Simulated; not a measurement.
## Surface bands of Si(111)-(1x1)-Bi, T4 site, H below

Aim: the slab bands of Si(111)-(1x1)-Bi, T4 site, H below, with their weight on the outer layers.

Calculated with an electronic-structure code; plane-wave DFT, PBE, built-in PAW, in the first sound run; inputs show where later runs differ.

### Step 1. Set-up

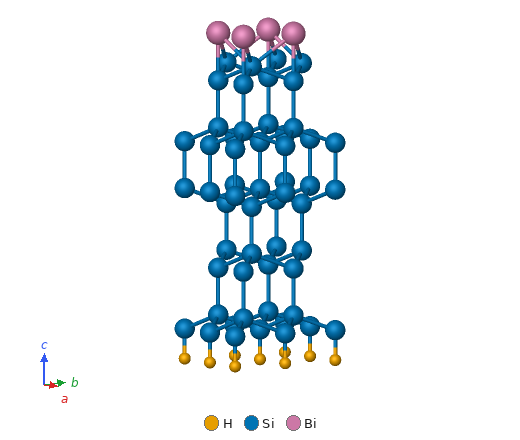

Start, viewed from the side, with the c axis up; hydrogen orange, silicon blue, bismuth pink. 2×2×1 cells are drawn. Some periodic images of atoms are drawn too.

The cell holds 12 atoms: 1 H, 10 Si and 1 Bi. Its edges and angles: a = 3.840 Å, b = 3.840 Å, c = 34.424 Å, α = 90.0°, β = 90.0°, γ = 120.0°. Vacuum lies along c.

### Step 2. Relaxing the slab

The structure is relaxed first, because levels and dipoles at a surface follow the positions of the outer atoms.

input.yaml reads:

```yaml
crystal:
  lattice:
    - [3.83958982, 0.0, 0.0]
    - [-1.91979491, 3.32518233, 0.0]
    - [0.0, 0.0, 34.4238008372]
  atoms:
    - { symbol: H, position: [0.0, 0.0, 0.2614470158] }
    - { symbol: Si, position: [0.0, 0.0, 0.3050215184] }
    - { symbol: Si, position: [0.66666667, 0.33333333, 0.3277892829] }
    - { symbol: Si, position: [0.66666667, 0.33333333, 0.3960925764] }
    - { symbol: Si, position: [0.33333333, 0.66666667, 0.4188603409] }
    - { symbol: Si, position: [0.33333333, 0.66666667, 0.4871636343] }
    - { symbol: Si, position: [0.0, 0.0, 0.5099313988] }
    - { symbol: Si, position: [0.0, 0.0, 0.5782346923] }
    - { symbol: Si, position: [0.66666667, 0.33333333, 0.6010024568] }
    - { symbol: Si, position: [0.66666667, 0.33333333, 0.6693057503] }
    - { symbol: Si, position: [0.33333333, 0.66666667, 0.6920735148] }
    - { symbol: Bi, position: [0.66666667, 0.33333333, 0.7385529842] }
kpoints:
  mp_grid: { grid: [12, 12, 1] }
hamiltonian:
  xc: pbe
scf:
  occupations: { method: fermi_dirac, width: 0.1 }
  convergence: { dr2_threshold: 1.0e-08 }
efield:
  axis: 3
  dipole_correction: true
  ramp_position: 0.97
  ramp_width: 0.06
relax:
  f_tol: 0.01
  max_steps: 60
  constraints: [{ sites: [1, 2, 3, 4] }]
output:
  write_potential: true
  write_density: true
  volumetric_format: npy
```

On the command line:

```console
> dft run input.yaml --threads 4 --pin off --max-ram 6144MiB --backend cpu --events-out ev --progress --plain --runs-dir out
```

Numbers of over 12 decimals in the logs are rounded to 6 here.

The log of the run:

```text
Engine: dft, x86_64-unknown-linux-gnu
Pseudopotentials: kind: paw
Pseudopotential: H, paw, valence charge 1, recommended cutoff 420 eV (normal), H.paw
Pseudopotential: Si, paw, valence charge 4, recommended cutoff 420 eV (normal), Si.paw
Pseudopotential: Bi, paw, valence charge 15, recommended cutoff 420 eV (normal), Bi.paw
Functional definition: PBE
  parameter kappa = 0.804
  parameter beta = 0.066725
  exchange = pbe_x(kappa = kappa, mu = beta*pi^2/3)
  correlation = pbe_c(beta = beta)
Crystal: 12 atoms, lattice volume = 439.500 Å³
Basis set: ecut = 420 eV, 8539 PW (Γ), exchange–correlation on 54×54×480 points (8 copies of the dense FFT grid, shifted against one another)
Bands: 40, of which v1, the nominal top of the filled ones, is band 28 counted from 1 (27 counted from 0)
Symmetry: 6 space group operations
Space group: P3m1 (ITA 156), of the structure as read, at distance tolerance 7.6e-5 Å
k-points: 19 of 144 (time reversal used)
Non-local potential: H, projectors of the file, l = 0: 2, l = 1: 1
Non-local potential: Si, projectors of the file, l = 0: 2, l = 1: 2, l = 2: 2
Non-local potential: Bi, projectors of the file, l = 0: 2, l = 1: 2, l = 2: 2, l = 3: 2
PAW form: soft (Blöchl's): semilocal exchange-correlation on the pseudo side does not see the compensation charge
PAW one-centre angular grid: H, 110 points (default); XC on 64 Gauss nodes
PAW one-centre angular grid: Si, 110 points (default); XC on 64 Gauss nodes
PAW one-centre angular grid: Bi, 590 points (default); XC on 64 Gauss nodes
Initial density: superposition of atomic densities (neutral atoms: chi_scale 0, normalization atom), corrected by the library's trained network
Initial wavefunctions: pseudopotential atomic-orbital guess
Functional: x = pbe(κ = 0.804, μ = 0.219515), c = pbe(β = 0.066725)
SCF iter   1: F=—  HF=-18767.454082 eV  |F-HF|=—  |Δ(HF+E_count)|=         —  Δρ=2.48e-3  dr2=5.05e-1  ethr=1.77e-3  p=0.063 e·Å  D=2.60e-2 V/Å  ΔV_dip=-0.90 eV  dr2_dipole=5.92e-2  V_vac-E_F(+/−)=2.98/3.88 eV  ⟨swp⟩=10.7  Hψ=4843  notcnv=0
efield: sawtooth ramp at fractional position 0.9700 (set: `efield.ramp_position`, or a place that a band, a saddle search or an elastic batch's reference lends), width 0.0600; the density the first Hamiltonian is built on has a dipole p = 0.063 e·Å; the dipole correction subtracts the counter field D = 2.60e-2 V/Å, which shifts the + side's vacuum level by -0.90 eV against the − side's; the planar-averaged density in the ramp window peaks in size at 4.4e-6 e/Å³
preconditioner: auto → LDOS  [metal: Δε(μ)=0.097 eV  Ē_g=8.000 eV  σ=0.100 eV  W_gap=0.24  n_scr=50 (ndim 8)  ℏωp=12.0 eV  f_vac=0.440  D(μ)=2.14/eV (n_scr^D=10)  β→1.0]
SCF iter   2: F=—  HF=-18767.649302 eV  |F-HF|=—  |Δ(HF+E_count)|=   1.95e-1  Δρ=4.87e-3  dr2=1.68e0  ethr=9.02e-4  p=0.189 e·Å  D=7.78e-2 V/Å  ΔV_dip=-2.68 eV  dr2_dipole=4.81e-1  V_vac-E_F(+/−)=3.29/5.97 eV  ⟨swp⟩=5.1  Hψ=1547  notcnv=0  defer=14  recentre
SCF iter   3: F=—  HF=-18767.429516 eV  |F-HF|=—  |Δ(HF+E_count)|=   2.20e-1  Δρ=1.24e-3  dr2=1.62e-1  ethr=9.02e-4  p=0.067 e·Å  D=2.76e-2 V/Å  ΔV_dip=-0.95 eV  dr2_dipole=4.25e-2  V_vac-E_F(+/−)=3.14/4.09 eV  ⟨swp⟩=4.4  Hψ=1938  notcnv=0  defer=12
SCF iter   4: F=—  HF=-18767.422114 eV  |F-HF|=—  |Δ(HF+E_count)|=   7.40e-3  Δρ=6.36e-4  dr2=2.42e-2  ethr=2.89e-4  p=0.050 e·Å  D=2.05e-2 V/Å  ΔV_dip=-0.71 eV  dr2_dipole=5.58e-4  V_vac-E_F(+/−)=3.33/4.04 eV  ⟨swp⟩=3.2  Hψ=980  notcnv=0  defer=13
SCF iter   5: F=—  HF=-18767.419553 eV  |F-HF|=—  |Δ(HF+E_count)|=   2.56e-3  Δρ=2.51e-4  dr2=2.02e-3  ethr=4.32e-5  p=0.052 e·Å  D=2.12e-2 V/Å  ΔV_dip=-0.73 eV  dr2_dipole=5.21e-4  V_vac-E_F(+/−)=3.37/4.10 eV  ⟨swp⟩=1.8  Hψ=955  notcnv=0  defer=12
SCF iter   6: F=—  HF=-18767.419334 eV  |F-HF|=—  |Δ(HF+E_count)|=   2.19e-4  Δρ=1.26e-4  dr2=2.94e-4  ethr=3.62e-6  p=0.050 e·Å  D=2.05e-2 V/Å  ΔV_dip=-0.71 eV  dr2_dipole=1.99e-5  V_vac-E_F(+/−)=3.39/4.09 eV  ⟨swp⟩=2.2  Hψ=1078  notcnv=0  defer=11
SCF iter   7: F=—  HF=-18767.419311 eV  |F-HF|=—  |Δ(HF+E_count)|=   2.33e-5  Δρ=3.97e-5  dr2=4.27e-5  ethr=5.25e-7  p=0.048 e·Å  D=1.99e-2 V/Å  ΔV_dip=-0.68 eV  dr2_dipole=3.19e-6  V_vac-E_F(+/−)=3.40/4.09 eV  ⟨swp⟩=2.3  Hψ=1101  notcnv=0  defer=11
SCF iter   8: F=—  HF=-18767.419328 eV  |F-HF|=—  |Δ(HF+E_count)|=   1.72e-5  Δρ=1.81e-5  dr2=9.70e-6  ethr=7.62e-8  p=0.048 e·Å  D=1.97e-2 V/Å  ΔV_dip=-0.68 eV  dr2_dipole=1.64e-6  V_vac-E_F(+/−)=3.41/4.09 eV  ⟨swp⟩=2.5  Hψ=1199  notcnv=0  defer=11
SCF iter   9: F=—  HF=-18767.419368 eV  |F-HF|=—  |Δ(HF+E_count)|=   3.97e-5  Δρ=8.50e-6  dr2=9.63e-7  ethr=1.73e-8  p=0.047 e·Å  D=1.95e-2 V/Å  ΔV_dip=-0.67 eV  dr2_dipole=2.18e-8  V_vac-E_F(+/−)=3.42/4.09 eV  ⟨swp⟩=2.6  Hψ=1045  notcnv=0  defer=11
SCF iter  10: F=—  HF=-18767.419368 eV  |F-HF|=—  |Δ(HF+E_count)|=   1.33e-7  Δρ=2.57e-6  dr2=8.34e-8  ethr=1.72e-9  p=0.047 e·Å  D=1.95e-2 V/Å  ΔV_dip=-0.67 eV  dr2_dipole=1.88e-8  V_vac-E_F(+/−)=3.42/4.09 eV  ⟨swp⟩=2.6  Hψ=1140  notcnv=0  defer=11
SCF iter  11: F=-18767.419368 eV  HF=-18767.419368 eV  |F-HF|=9.49e-9  |Δ(HF+E_count)|=   3.86e-8  Δρ=9.42e-7  dr2=8.77e-9  ethr=1.79e-11  p=0.047 e·Å  D=1.95e-2 V/Å  ΔV_dip=-0.67 eV  dr2_dipole=1.15e-11  V_vac-E_F(+/−)=3.42/4.09 eV  ⟨swp⟩=8.9  Hψ=5883  notcnv=0
SCF 1 converged in 11 iterations: F = -18767.419368 eV  dr2 = 8.77e-9
  greatest PAW one-centre occupation: 0.988 electrons in one spin orbital (limit 2), on the Bi atom at site 11 (counted from 0), in its partial waves of l = 2
relax step   1: F+E_penalty+E_count = -18767.41936774 eV  Δ(F+E_penalty+E_count) = +0.000e0 eV  max|allowed force component| = 5.830e0 eV/Å  Δτ_max = 0.0000 Å  (11 SCF iters, accepted)
Initial density: handed on by an earlier stage of this run
Initial wavefunctions: those handed on with the density
iter 1 solved again at ethr=5.36e-4 eV; its pass at ethr=3.10e-3 eV (dr2=3.00e-1 eV) is discarded
SCF iter   1: F=—  HF=-18768.509841 eV  |F-HF|=—  |Δ(HF+E_count)|=         —  Δρ=4.50e-3  dr2=2.99e-1  ethr=5.36e-4  p=0.047 e·Å  D=1.95e-2 V/Å  ΔV_dip=-0.67 eV  dr2_dipole=8.53e-3  V_vac-E_F(+/−)=3.48/4.15 eV  ⟨swp⟩=1.1  Hψ=4059  notcnv=0  defer=8
[...]
relax step   5: F+E_penalty+E_count = -18769.11947339 eV  Δ(F+E_penalty+E_count) = -6.461e-2 eV  max|allowed force component| = 1.767e-1 eV/Å  Δτ_max = 0.2000 Å  (11 SCF iters, accepted)
[...]
relax step   6: F+E_penalty+E_count = -18769.13464722 eV  Δ(F+E_penalty+E_count) = -1.517e-2 eV  max|allowed force component| = 3.103e-2 eV/Å  Δτ_max = 0.1580 Å  (10 SCF iters, accepted)
SCF iter   1: F=—  HF=-18769.134954 eV  |F-HF|=—  |Δ(HF+E_count)|=         —  Δρ=4.67e-4  dr2=1.31e-3  ethr=1.04e-5  p=0.024 e·Å  D=1.00e-2 V/Å  ΔV_dip=-0.34 eV  dr2_dipole=1.05e-4  V_vac-E_F(+/−)=4.19/4.53 eV  ⟨swp⟩=2.7  Hψ=1725  notcnv=0  defer=20
efield: sawtooth ramp at fractional position 0.9700 (set: `efield.ramp_position`, or a place that a band, a saddle search or an elastic batch's reference lends), width 0.0600; the density the first Hamiltonian is built on has a dipole p = 0.024 e·Å; the dipole correction subtracts the counter field D = 1.00e-2 V/Å, which shifts the + side's vacuum level by -0.34 eV against the − side's; the planar-averaged density in the ramp window peaks in size at 1.1e-6 e/Å³
preconditioner: auto → LDOS  [metal: Δε(μ)=0.042 eV  Ē_g=7.740 eV  σ=0.100 eV  W_gap=0.10  n_scr=50 (ndim 8)  ℏωp=12.0 eV  f_vac=0.410  D(μ)=2.11/eV (n_scr^D=10)  β→1.0]
SCF iter   2: F=—  HF=-18769.134850 eV  |F-HF|=—  |Δ(HF+E_count)|=   1.05e-4  Δρ=1.40e-4  dr2=3.18e-4  ethr=2.33e-6  p=0.025 e·Å  D=1.01e-2 V/Å  ΔV_dip=-0.35 eV  dr2_dipole=1.15e-6  V_vac-E_F(+/−)=4.19/4.53 eV  ⟨swp⟩=2.1  Hψ=1179  notcnv=0  defer=20
SCF iter   3: F=—  HF=-18769.134826 eV  |F-HF|=—  |Δ(HF+E_count)|=   2.36e-5  Δρ=7.56e-5  dr2=2.86e-4  ethr=5.68e-7  p=0.024 e·Å  D=9.70e-3 V/Å  ΔV_dip=-0.33 eV  dr2_dipole=1.85e-6  V_vac-E_F(+/−)=4.19/4.52 eV  ⟨swp⟩=2.2  Hψ=1160  notcnv=0  defer=20
SCF iter   4: F=—  HF=-18769.134795 eV  |F-HF|=—  |Δ(HF+E_count)|=   3.09e-5  Δρ=3.87e-5  dr2=4.57e-5  ethr=5.10e-7  p=0.025 e·Å  D=1.03e-2 V/Å  ΔV_dip=-0.35 eV  dr2_dipole=2.70e-5  V_vac-E_F(+/−)=4.19/4.54 eV  ⟨swp⟩=2.0  Hψ=844  notcnv=0  defer=20
SCF iter   5: F=—  HF=-18769.134922 eV  |F-HF|=—  |Δ(HF+E_count)|=   1.26e-4  Δρ=2.07e-5  dr2=1.33e-5  ethr=8.17e-8  p=0.024 e·Å  D=1.01e-2 V/Å  ΔV_dip=-0.35 eV  dr2_dipole=3.68e-6  V_vac-E_F(+/−)=4.19/4.53 eV  ⟨swp⟩=2.0  Hψ=900  notcnv=0  defer=20
SCF iter   6: F=—  HF=-18769.134922 eV  |F-HF|=—  |Δ(HF+E_count)|=   8.89e-8  Δρ=9.06e-6  dr2=3.27e-6  ethr=2.38e-8  p=0.025 e·Å  D=1.01e-2 V/Å  ΔV_dip=-0.35 eV  dr2_dipole=1.84e-6  V_vac-E_F(+/−)=4.19/4.53 eV  ⟨swp⟩=2.0  Hψ=974  notcnv=0  defer=20
SCF iter   7: F=—  HF=-18769.134964 eV  |F-HF|=—  |Δ(HF+E_count)|=   4.21e-5  Δρ=2.92e-6  dr2=2.13e-7  ethr=5.84e-9  p=0.024 e·Å  D=1.00e-2 V/Å  ΔV_dip=-0.35 eV  dr2_dipole=1.04e-7  V_vac-E_F(+/−)=4.19/4.53 eV  ⟨swp⟩=2.0  Hψ=933  notcnv=0  defer=20
SCF iter   8: F=—  HF=-18769.134964 eV  |F-HF|=—  |Δ(HF+E_count)|=   9.17e-9  Δρ=1.22e-6  dr2=1.44e-8  ethr=3.80e-10  p=0.024 e·Å  D=1.00e-2 V/Å  ΔV_dip=-0.35 eV  dr2_dipole=9.55e-10  V_vac-E_F(+/−)=4.19/4.53 eV  ⟨swp⟩=1.9  Hψ=1027  notcnv=0  defer=20
SCF iter   9: F=-18769.134964 eV  HF=-18769.134964 eV  |F-HF|=5.94e-9  |Δ(HF+E_count)|=   9.66e-9  Δρ=5.60e-7  dr2=1.73e-9  ethr=1.79e-11  p=0.024 e·Å  D=1.00e-2 V/Å  ΔV_dip=-0.35 eV  dr2_dipole=2.02e-11  V_vac-E_F(+/−)=4.19/4.53 eV  ⟨swp⟩=9.7  Hψ=5077  notcnv=0
SCF 7 converged in 9 iterations: F = -18769.134964 eV  dr2 = 1.73e-9
relax step   7: F+E_penalty+E_count = -18769.13496379 eV  Δ(F+E_penalty+E_count) = -3.166e-4 eV  max|allowed force component| = 4.847e-3 eV/Å  Δτ_max = 0.0174 Å  (9 SCF iters, accepted)
NSCF: frozen V_eff on 19 k-points
the band table was solved once a step of the walk had ended and its energy, with any forces and stress, was formed, with the checks that follow a solve (4002 applications of the Hamiltonian). They found nothing against the state; the energy, forces and stress were not computed again (output.eigenvalues in the input reference)
WARN: The output density's exchange-correlation potential varies sharply where the density is thin. Do not read a vacuum level from v_tot or v_xc, or from such a field of the output density. On a cell that repeats whose density bears no net charge and no dipole along the vacuum's axis use v_es (v_loc + v_h of the components); under efield.dipole_correction with no amplitude use v_es + v_field, which holds any externa [...]
SCF converged after 9 iterations
Free energy (F): -18769.134964 eV
Harris-Foulkes:  -18769.134964 eV  (|F-HF|=5.94e-9)
Internal energy: -18769.065016 eV  (E = F + TS)
E sigma→0 (E₀):  -18769.099990 eV
Entropy (-TS):   -0.069947 eV (-5.829 meV/atom)
Fermi energy:    1.698651 eV
Dipole field:    D = 0.010033 V/Å  (p = 0.024369 e·Å, saw-weighted, corrected)
Work function:   Φ+ = 4.1866 eV   Φ− = 4.5320 eV
Levels:          The Fermi level and band energies are counted from a zero that moves with the ramp; work functions are not
--- Per-component energies (eV) ---
  E_band       = -372.057994
  E_kinetic    = 714.234919
  E_local      = -25445.362698  (includes V_loc(G=0)·N_el)
  E_nonlocal   = 820.401547
  E_hartree    = 12235.365651
  E_xc         = -709.409009
  E_vxc        = -619.480527  (∫ρ·V_xc dr)
  E_paw        = -15791.112808  (= ΣΔE_a)
  E_vpaw       = -311.279940  (= ΣTr[D̂ρ^β])
  E_aug_tail   = -0.001587  (compensation charges beyond the density's cutoff)
  E_efield     = 0.000122  (sawtooth field / dipole correction)
  E_vefield    = -1.297879  (∫n·V_field dr)
  E_ewald      = 9406.818847
  E_smearing   = -0.069947  (= −TS)
  E_closure    = 0.000000  (closes the sum)
  Σ components = -18769.134964   (vs F -18769.134964, Δ=0.00e0)
--- Forces (eV/Å), atoms counted from 1 ---
  atom   1  H      0.00000000     0.00000000     0.00002175
  atom   2  Si     0.00000000     0.00000000     0.06187152
  atom   3  Si     0.00000000     0.00000000    -0.17709190
  atom   4  Si     0.00000000     0.00000000    -0.03284333
  atom   5  Si     0.00000000    -0.00000000     0.14733165
  atom   6  Si    -0.00000000     0.00000000     0.00176074
  atom   7  Si     0.00000000     0.00000000    -0.00007389
  atom   8  Si     0.00000000    -0.00000000    -0.00484697
  atom   9  Si     0.00000000     0.00000000     0.00277447
  atom  10  Si     0.00000000     0.00000000    -0.00072380
  atom  11  Si     0.00000000    -0.00000000    -0.00039023
  atom  12  Bi    -0.00000000     0.00000000     0.00222391
  max |Σ_I F_I| component: 1.39e-5 eV/Å
--- Band table (eV; the first three rows and the last of 19) ---
  k-point 0: bands = [... 24 lower, 1.2469, 1.5201, 1.5201, 2.8625, 3.2732, 3.5251, 3.8284, 4.1007, ... 8 higher]
  k-point 1: bands = [... 24 lower, 1.0446, 1.1206, 1.4169, 2.8797, 3.7504, 3.8131, 3.9846, 4.0586, ... 8 higher]
  k-point 2: bands = [... 24 lower, 0.8004, 0.8944, 1.1367, 1.9739, 3.3852, 3.4812, 3.7187, 3.8745, ... 8 higher]
  k-point 18: bands = [... 24 lower, -0.8992, -0.7858, -0.7613, -0.0686, 2.0064, 2.3121, 3.5374, 3.7864, ... 8 higher]
--- Relaxed structure (7 steps of the walk, 7 accepted, 0 SCFs on fresh bases) ---
  F+E_penalty+E_count = -18769.13496379 eV   max|allowed force component| = 4.847e-3 eV/Å
  atoms:
    - { symbol: H, position: [-4.728727670670741e-17, 2.775557561562892e-17, 0.261319] }
    - { symbol: Si, position: [-4.728727670670741e-17, 2.775557561562892e-17, 0.3050215184] }
    - { symbol: Si, position: [0.666667, 0.333333, 0.3277892829] }
    - { symbol: Si, position: [0.666667, 0.333333, 0.3960925764] }
    - { symbol: Si, position: [0.333333, 0.666667, 0.4188603409] }
    - { symbol: Si, position: [0.333333, 0.666667, 0.487662] }
    - { symbol: Si, position: [-4.728727670670741e-17, 2.775557561562892e-17, 0.510965] }
    - { symbol: Si, position: [-4.728727670670741e-17, 2.775557561562892e-17, 0.579716] }
    - { symbol: Si, position: [0.666667, 0.333333, 0.602954] }
    - { symbol: Si, position: [0.666667, 0.333333, 0.672631] }
    - { symbol: Si, position: [0.333333, 0.666667, 0.700032] }
    - { symbol: Bi, position: [0.666667, 0.333333, 0.766023] }
```

Run time: 43 s. Hardware: 4 threads of Intel Xeon Platinum 8559C (Emerald Rapids), shared host; peak memory 1 GiB; 2.7 min of CPU time.

Step by step:

```
step  energy less that of the first step (eV)  largest force component (eV/Å)
   1                                   0.0000                          5.8295
   2                                  -1.0469                          2.5879
   3                                  -1.4639                          1.1733
   4                                  -1.6355                          0.4619
   5                                  -1.7001                          0.1767
   6                                  -1.7153                          0.0310
   7                                  -1.7156                          0.0048
```

The run keeps the 6 symmetry operations that it works with, so distortions that break them were not tested.

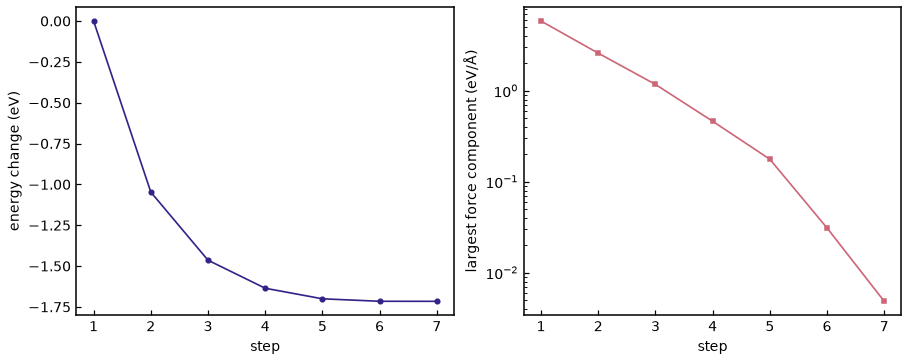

Energy and largest force along the relaxation.

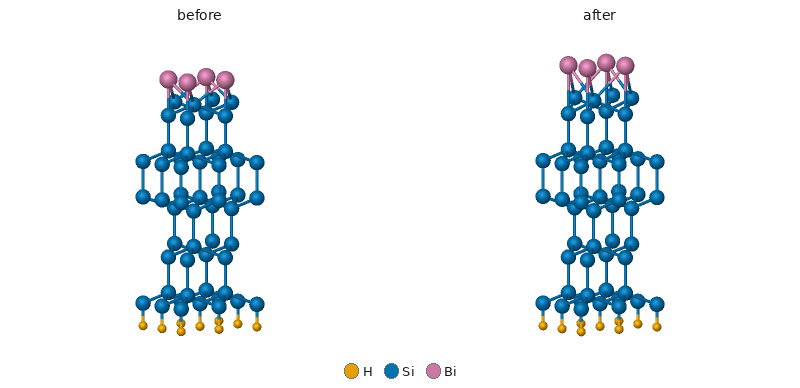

Before and after, at one scale.

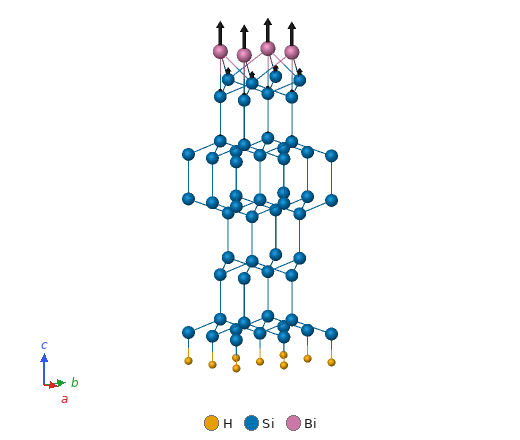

Displacements in the relaxation, exaggerated; the longest in the cell stands for 0.95 Å. 2×2×1 cells are drawn. Some periodic images of atoms are drawn too.

The atoms that moved most (Å):

```
atom     dx     dy     dz  length
Bi12  0.000  0.000  0.946   0.946
Si11  0.000  0.000  0.274   0.274
Si10  0.000  0.000  0.114   0.114
 Si9  0.000  0.000  0.067   0.067
 Si8  0.000  0.000  0.051   0.051
 Si7  0.000  0.000  0.036   0.036
 Si6  0.000  0.000  0.017   0.017
```

The relaxed structure:

```cif
data_structure
_symmetry_space_group_name_H-M 'P 1'
_symmetry_Int_Tables_number 1
_cell_length_a 3.8396
_cell_length_b 3.8396
_cell_length_c 34.4238
_cell_angle_alpha 90.000
_cell_angle_beta 90.000
_cell_angle_gamma 120.000
_cell_volume 439.50
loop_
_atom_site_label
_atom_site_type_symbol
_atom_site_fract_x
_atom_site_fract_y
_atom_site_fract_z
_atom_site_occupancy
H1 H 0.00000 0.00000 0.26132 1
Si2 Si 0.00000 0.00000 0.30502 1
Si3 Si 0.66667 0.33333 0.32779 1
Si4 Si 0.66667 0.33333 0.39609 1
Si5 Si 0.33333 0.66667 0.41886 1
Si6 Si 0.33333 0.66667 0.48766 1
Si7 Si 0.00000 0.00000 0.51096 1
Si8 Si 0.00000 0.00000 0.57972 1
Si9 Si 0.66667 0.33333 0.60295 1
Si10 Si 0.66667 0.33333 0.67263 1
Si11 Si 0.33333 0.66667 0.70003 1
Bi12 Bi 0.66667 0.33333 0.76602 1
```

Numbers from this step:

* energy at zero smearing: -18769.1000 eV
* work function, upper face: 4.187 eV
* work function, lower face: 4.532 eV
* dipole along the normal: 0.02437 e·Å
* step between the vacuum levels: -0.3453 eV

The relaxation took 7 steps and lowered the energy by 1.7 eV; the largest force on the free atoms ends at 0.0048 eV/Å.

The work function of the upper face is 4.19 eV.

(Part 1 of 3 ends here.)

[Logs are printed without paths, hosts, clocks, repeated set-up lines and the standing remarks that a program may print on its own settings, such as how far it seeks lower states.]

[Hosts, paths, dates, database ids (printed as entryN), source tags and the programs' standing remarks are cut or masked in the printed files.]

[Maps of the electrostatic potential energy from the program leave out the sawtooth potential of an applied field or a dipole correction, so their vacuum need not be flat; planar profiles and work functions include it.]
